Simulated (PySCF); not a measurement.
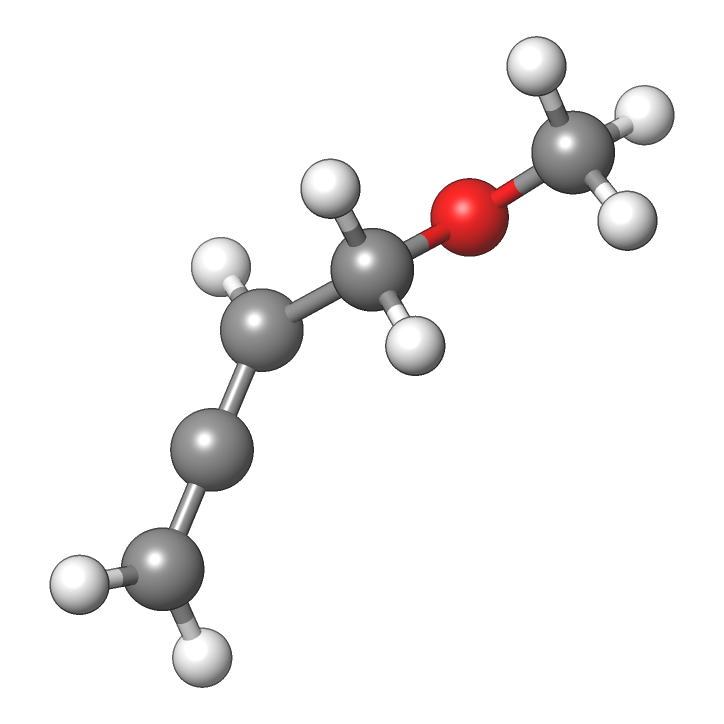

Rendered structure (ball-and-stick style). Every bond is drawn as one stick, whatever its order. Colours: carbon grey, oxygen red, hydrogen white.

Give the formula.

Answer. C₅H₈O, 14 atoms: 5 carbon, 8 hydrogen and 1 oxygen.

Count the bonded pairs by element.

Answer. 8 C–H, 3 C–C, 2 C–O.

Does it have rings?

Answer. It has no ring.

Name functional groups in it.

Answer. Among them: ether.

More results for the same structure follow; atom numbers are the same in all pictures, views and colours differ. The geometry was computed by an optimisation with PBE0-D3(BJ)/def2-SVP. No frequency run is at hand to confirm it as a minimum.

**Shape**

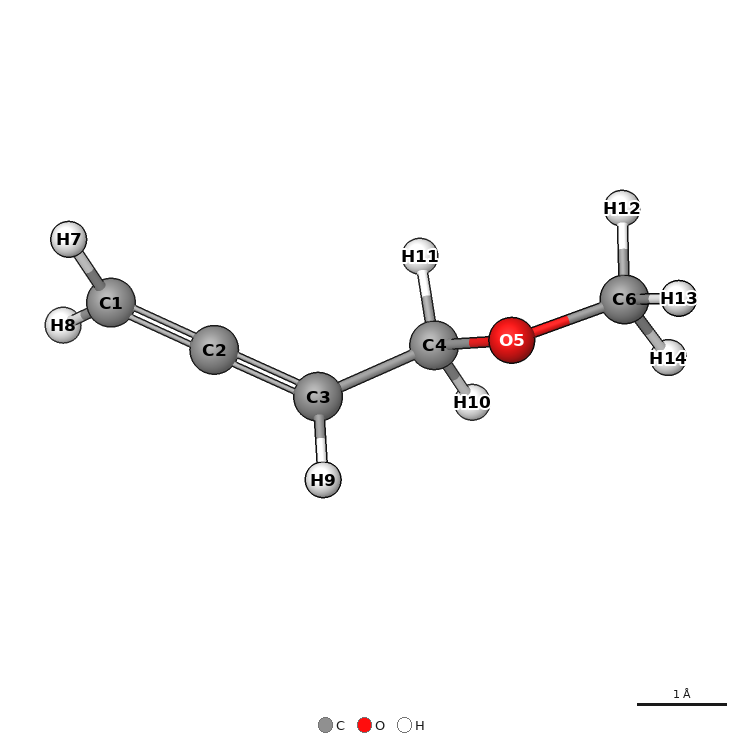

The atoms are numbered. No frequency run is at hand to confirm it as a minimum.

Describe the coordination of atom 4.

Answer. C4 has 4 neighbours (C3 at 1.50, O5 at 1.40, H10 at 1.11, H11 at 1.11 Å); the arrangement is tetrahedral.

Describe the coordination of atom 5.

Answer. O5 has 2 neighbours (C4 at 1.40, C6 at 1.39 Å); the arrangement is bent.

Describe the coordination of atom 3.

Answer. C3 has 3 neighbours (C2 at 1.31, C4 at 1.50, H9 at 1.10 Å); the arrangement is trigonal planar.

What is the geometry at C6?

Answer. C6 has 4 neighbours (O5 at 1.39, H12 at 1.11, H13 at 1.10, H14 at 1.11 Å); the arrangement is tetrahedral.

What is the dihedral angle C3–C4–O5–C6?

Answer. 177° in size, that is anti.

**NMR shielding**

The questions are on isotropic NMR shieldings of the H atoms. No frequency run is at hand to confirm it as a minimum. Level of theory: GIAO mPW1PW91/pcSseg-2 NMR shielding, non-relativistic, gas phase (PySCF 2.14.0).

Give the isotropic NMR shieldings of the H atoms atom by atom.

```
atom  σ (ppm)
  H7    26.32
  H8    26.42
  H9    25.73
 H10    27.36
 H11    27.55
 H12    28.17
 H13    27.66
 H14    28.18
```

**Electronic properties**

No frequency run is at hand to confirm it as a minimum. Method: PBE0/def2-SVPD, gas phase (PySCF 2.14.0). Excitations: vertical, linear response.

Predict the main results.

- dipole moment: 1.24 D
- HOMO energy (Kohn–Sham orbital): −7.34 eV
- LUMO energy (Kohn–Sham orbital): 0.17 eV
- HOMO–LUMO gap: 7.50 eV
- mean static polarisability: 71.7 bohr³
- lowest vertical singlet excitation: 5.77 eV
- its oscillator strength: 0.001
- brightest of the 10 lowest singlets: 7.86 eV
- its oscillator strength: 0.66

**Charges**

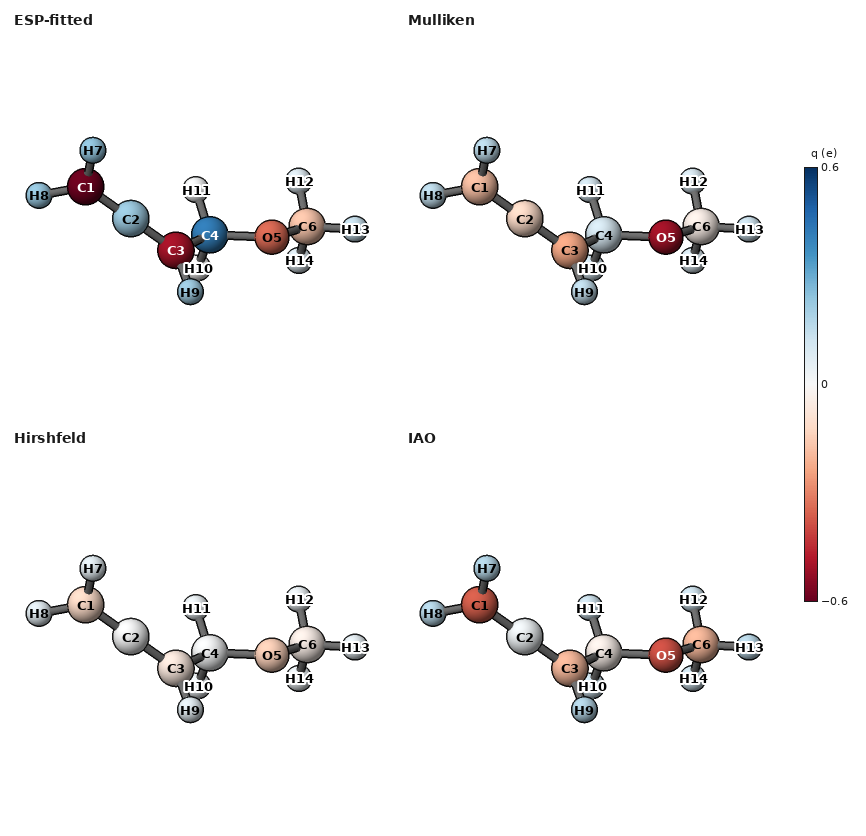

Atomic charges of one calculation by 4 schemes, on one colour scale. No frequency run is at hand to confirm it as a minimum. Level of theory: PBE0/pcSseg-1 (PySCF 2.14.0).

Which scheme gives the most polar picture (largest mean size of the charges)?

Answer. The ESP-fitted charges are the largest in size here, and the Hirshfeld charges the smallest.

On which atom do the schemes disagree most?

Answer. On C1 (from −0.59 to −0.12 e).

List the charges (e), one line for each set of equivalent atoms.

| atom | ESP-fitted | Mulliken | Hirshfeld | IAO |
| --- | --- | --- | --- | --- |
| C1 | −0.59 | −0.18 | −0.12 | −0.36 |
| C2 | 0.22 | −0.12 | 0.00 | 0.03 |
| C3 | −0.49 | −0.23 | −0.06 | −0.19 |
| C4 | 0.41 | 0.10 | 0.01 | −0.04 |
| O5 | −0.34 | −0.50 | −0.14 | −0.38 |
| C6 | −0.17 | −0.04 | −0.04 | −0.19 |
| H7 | 0.24 | 0.16 | 0.06 | 0.17 |
| H8 | 0.23 | 0.15 | 0.06 | 0.17 |
| H9 | 0.21 | 0.15 | 0.06 | 0.17 |
| H10 | −0.01 | 0.11 | 0.03 | 0.12 |
| H11 | 0.01 | 0.11 | 0.03 | 0.12 |
| H12 | 0.07 | 0.09 | 0.03 | 0.12 |
| H13 | 0.13 | 0.13 | 0.05 | 0.16 |
| H14 | 0.07 | 0.09 | 0.03 | 0.11 |

**Quadrupole coupling**

No frequency run is at hand to confirm it as a minimum. Electric field gradients from the ground-state density, PBE0/pcSseg-1 (PySCF 2.14.0), non-relativistic apart from any core potentials.

Give the largest field-gradient component, the quadrupole coupling constant and the asymmetry for 17O at O5 (Q = −25.6 mb), 2H at H7 (Q = 2.86 mb), 2H at H8 (Q = 2.86 mb), 2H at H9 (Q = 2.86 mb), 2H at H10 (Q = 2.86 mb).

```json
{"atom": "O5", "V_zz (a.u.)": "−2.041", "e²qQ/h (MHz)": "12.27", "η": "0.98"}
{"atom": "H7", "V_zz (a.u.)": "0.305", "e²qQ/h (MHz)": "0.205", "η": "0.06"}
{"atom": "H8", "V_zz (a.u.)": "0.305", "e²qQ/h (MHz)": "0.205", "η": "0.06"}
{"atom": "H9", "V_zz (a.u.)": "0.299", "e²qQ/h (MHz)": "0.201", "η": "0.08"}
{"atom": "H10", "V_zz (a.u.)": "0.261", "e²qQ/h (MHz)": "0.175", "η": "0.07"}
```

Mulliken values depend strongly on the basis set and can even reverse the polarity of a bond.

Wall time of the runs with 14 atoms in the input: PBE0/pcSseg-1 NMR shielding, 14 s; PBE0-D3(BJ)/def2-SVP geometry optimisation, 34 s; mPW1PW91/pcSseg-2 NMR shielding, 41 s; TDDFT PBE0/def2-SVPD, 1.9 min. They ran on one thread of Arm Neoverse V2. This isn't a like-for-like benchmark. The hosts were shared with other jobs, which can slow a run.
